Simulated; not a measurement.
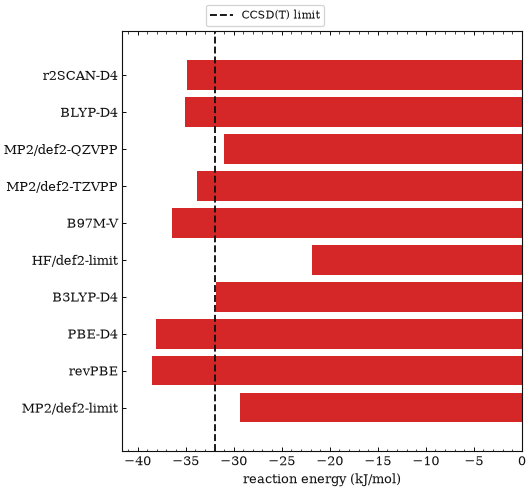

Electronic reaction energy of SiH₃SeF (F[SiH2][SeH]) + BH₃ (B) → BH₃Se (B[SeH]) + SiH₃F (F[SiH3]) (SMILES in brackets) at several levels (functionals in def2-TZVPP unless a basis is named), isolated molecules at PBE0-D4 triple-zeta geometries, minima by their frequencies, no zero-point or thermal terms. The line is frozen-core CCSD(T) at the basis limit (MP2 extrapolated from triple and quadruple zeta, plus CCSD(T) less MP2 in a smaller set). No dispersion term is added to revPBE. The distance of MP2/def2-QZVPP and MP2/def2-TZVPP to the limit includes basis error. The limit lies 4.4 kJ/mol from CCSD(T)/def2-TZVPP, so the line itself is uncertain by a part of that.

Question: Which level comes closest to the line (CCSD(T) limit), and which misses most?

Answer: Closest B3LYP-D4 (−31.8 kJ/mol), against −31.9 kJ/mol; farthest HF/def2-limit (−21.9 kJ/mol).

Question: Give the values.

Answer:
```
         level  kJ/mol  less CCSD(T) limit
     r2SCAN-D4   −34.9                −2.9
       BLYP-D4   −35.0                −3.1
MP2/def2-QZVPP   −31.1                 0.9
MP2/def2-TZVPP   −33.8                −1.9
        B97M-V   −36.5                −4.5
 HF/def2-limit   −21.9                10.1
      B3LYP-D4   −31.8                 0.1
        PBE-D4   −38.1                −6.2
        revPBE   −38.5                −6.6
MP2/def2-limit   −29.4                 2.6
 CCSD(T) limit   −31.9                 0.0
```

Caveats: no scalar relativity up to krypton; outer-core shells are correlated without core-valence functions, which makes the correlated values less sure.
